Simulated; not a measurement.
A series of calculations on C2H2S

Part 1: Relaxation

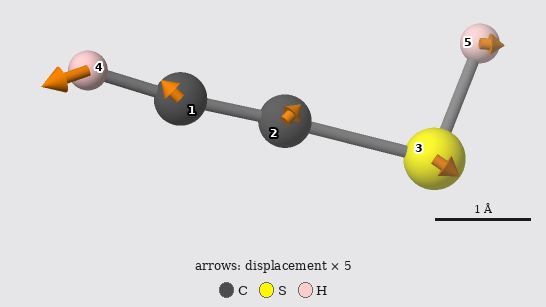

This is a relaxation of C2H2S (coarse preliminary run). The starting structure is drawn; orange arrows show the displacements, 5 times their true length. The two geometries are superimposed by the best rigid fit.

The picture is a ball-and-stick view, seen at a tilt.

These are results of RKS PBE-D4/def2-SVP, not measurements. (force threshold 0.03 eV/Å; at most 250 steps)

**Atoms of which element are displaced furthest, and by how much?**

Hydrogen: up to 0.11 Å, against 0.07 Å for sulfur.

**What happened in the run?**

H4 moves most after the best rigid fit: 0.11 Å. Largest moves by element: H 0.11 Å, S 0.07 Å, C 0.06 Å. Among the contacts that change: C1–C2 1.150 → 1.227 Å, C1–H4 1.038 → 1.080 Å, C2–S3 1.660 → 1.695 Å, S3–H5 1.336 → 1.367 Å. Among the angles between lasting bonds that change: C2–C1–H4 174.8° → 179.2°, C2–S3–H5 99.6° → 96.8°, C1–C2–S3 177.9° → 175.1°. The optimiser took 5 steps. The run took roughly 4 core-seconds on a shared host.

Part 2: Relaxation

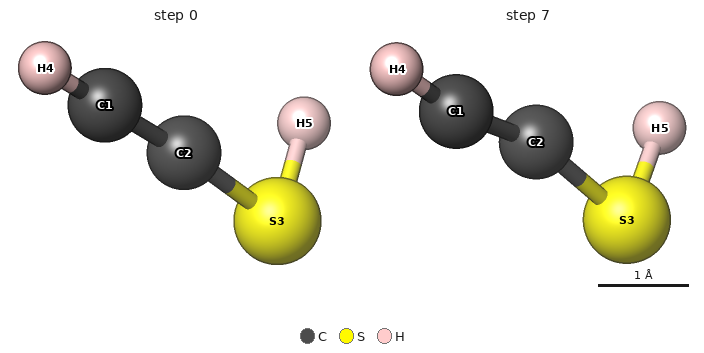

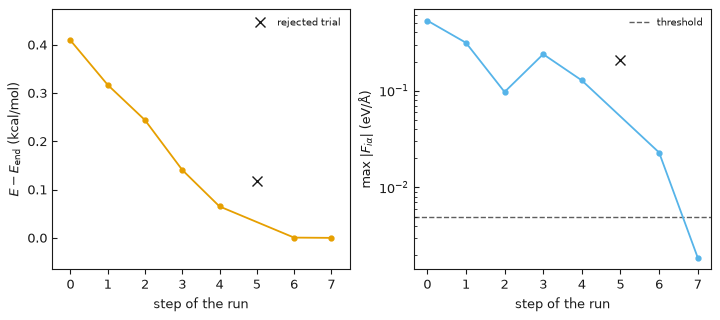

First and last geometry of a constrained relaxation of C$_{2}$H$_{2}$S, with the history of the run. Style: ball-and-stick. Shown from a free direction.

These are results of RKS PBE0-D4/def2-TZVP, not measurements. Settings: held fixed: the distance between atoms 1 (C) and 2 (C), counting from 1; force threshold 0.005 eV/Å; at most 200 steps.

### Read the history and describe the run.

It converged. Over 6 accepted moves (7 points after the start) the energy falls by 0.41 kcal/mol. Largest force component: 0.53 eV/Å at the start, 0.0019 eV/Å at the end. The line search rejected the trial step at point 5 of the run, counted from 0. The largest move after the best rigid fit is that of C2, 0.13 Å. By element the largest moves are C 0.13 Å, H 0.07 Å, S 0.05 Å. Among the contacts that change: C2–S3 1.679 → 1.666 Å, C1–H4 1.064 → 1.068 Å. Among the angles between lasting bonds that change: C1–C2–S3 175.2° → 162.3°, C2–C1–H4 179.3° → 167.6°. The run took of the order of 15 core-seconds on a shared host.

Part 3: Scan

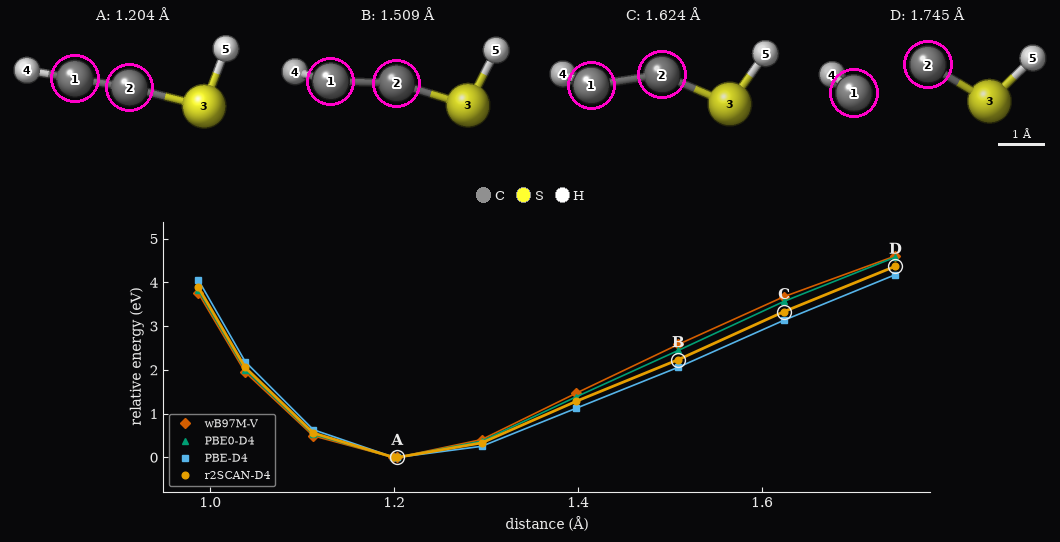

A scan of C$_{2}$H$_{2}$S: the C1–C2 distance is varied, with all other coordinates relaxed. The lettered frames are marked on the plot, at the values of r2SCAN-D4. Style: ball-and-stick. Shown at a tilt. The ringed atoms are those of the scanned coordinate.

Levels of theory: r2SCAN-D4, PBE-D4, PBE0-D4, wB97M-V (def2-TZVPP), on geometries relaxed under the constraint at PBE0-D4/def2-TZVP. Energies are counted from the PBE0-D4/def2-TZVP minimum geometry at the same level.

Q: What does the scan show?

A: With r2SCAN-D4: of the computed points the lowest is at the distance 1.204 Å, 0.000 eV. The end points stand at 3.890 eV (0.987 Å) and 4.371 eV (1.745 Å). The curvature at the lowest point is about 110 eV/Å² (17 mdyn/Å). The well is steeper on the short side, as for any bond. At 1.745 Å the levels give PBE-D4 4.178 eV, r2SCAN-D4 4.371 eV, PBE0-D4 4.580 eV, wB97M-V 4.606 eV.

Part 4: Scan

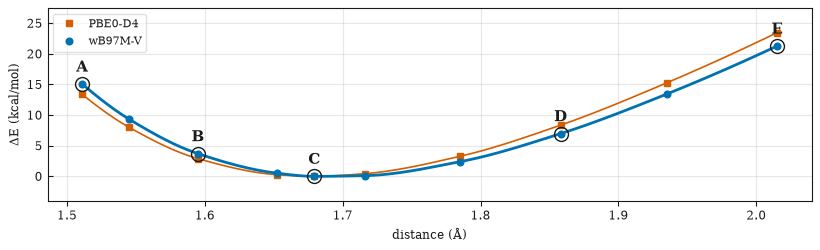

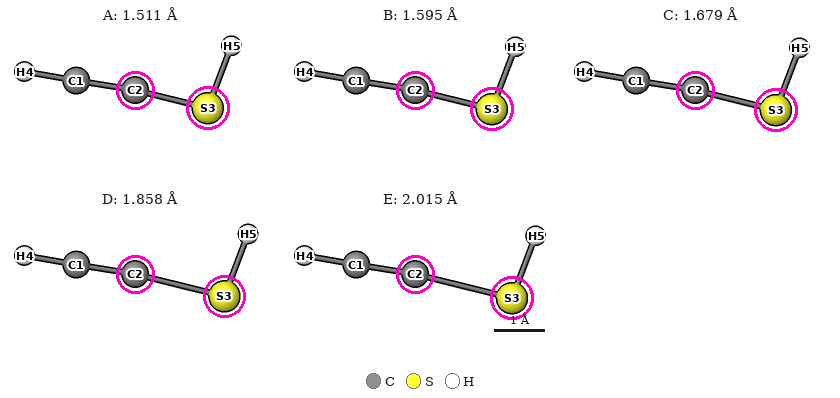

Energy scan for C₂H₂S, in which the C2–S3 distance is varied, with the rest of the molecule carried along rigidly. The lettered frames are marked on the plot, at the values of wB97M-V. The picture is a ball-and-stick view, seen face on. The ringed atoms are those of the scanned coordinate.

Computed with an electronic-structure code: wB97M-V, PBE0-D4, basis def2-TZVPP, on geometries moved rigidly from the minimum at PBE0-D4/def2-TZVP. Energies are counted from the PBE0-D4/def2-TZVP minimum geometry at the same level.

> Read off the main features of the energy profile.

With wB97M-V: the lowest computed point lies at the distance 1.679 Å (0.0 kcal/mol). At the ends of the scan the energy is 15.1 kcal/mol (1.511 Å) and 21.3 kcal/mol (2.015 Å). The curvature at the lowest point is about 31 eV/Å² (5 mdyn/Å). The well is steeper on the short side, as for any bond. At 2.015 Å the levels give wB97M-V 21.3 kcal/mol, PBE0-D4 23.5 kcal/mol.
